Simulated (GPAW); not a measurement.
# The band structure of BAs

Two layers of BAs, with a = 3.345 Å in the plane. These bands were calculated in GPAW with the LDA functional (a plane-wave cutoff of 600 eV). Dots are the computed points. Zero is the top of the valence band.

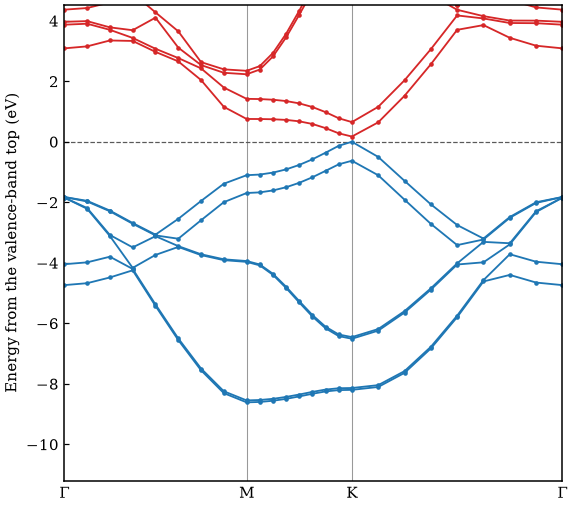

## Read from the plot

1. Where on the path is the highest filled state?
2. Where is the bottom of the conduction band?
3. Is the gap on this path direct, and how large is it?

## Answers

1. At K.
2. At K.
3. Direct, 0.17 eV.

Gaps from LDA tend to fall short of measured ones, often by a third or more. The run leaves out spin–orbit coupling, which splits some of these bands by up to a few tenths of an eV.

Measured cost of this study's runs, whether or not they are used above (GPAW, LDA, BAs, 4 atoms, cutoff 600 eV), all on 8 MPI ranks of Arm Neoverse V1, shared host:

| run | k-mesh | wall time |
| --- | --- | --- |
| SCF | 12×12×1 | 24 s |
| bands | – | 10 s |

Each time is that of one step. Some steps read the files of earlier runs, which need not all be listed here.
